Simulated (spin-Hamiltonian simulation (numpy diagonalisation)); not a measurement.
# Energy levels of Rh²⁺ in a magnetic field

Levels of a spin Hamiltonian for Rh²⁺ with the field along y. Spin S = 1/2; g⊥ = 2.3968 and g∥ = 1.9530; A⊥(¹⁰³Rh) = −31.8 MHz and A∥(¹⁰³Rh) = −46.4 MHz.

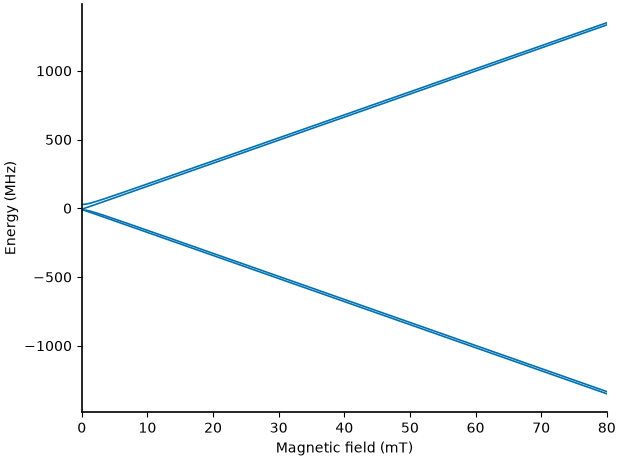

The diagram has 4 levels: 2S + 1 = 2 for the electron spin times 2I + 1 = 2 for the ¹⁰³Rh nucleus. At zero field they fall into three groups between 0 and 39.1 MHz above the lowest. The splitting comes from the hyperfine coupling alone. Towards strong fields the slopes approach ±g μ_B/2h = ±16.8 GHz/T. Within each bundle neighbouring levels end up about |A|/2 = 15.9 MHz apart, with A the hyperfine coupling along y.

Unless a measurement is named, the values are calculated.
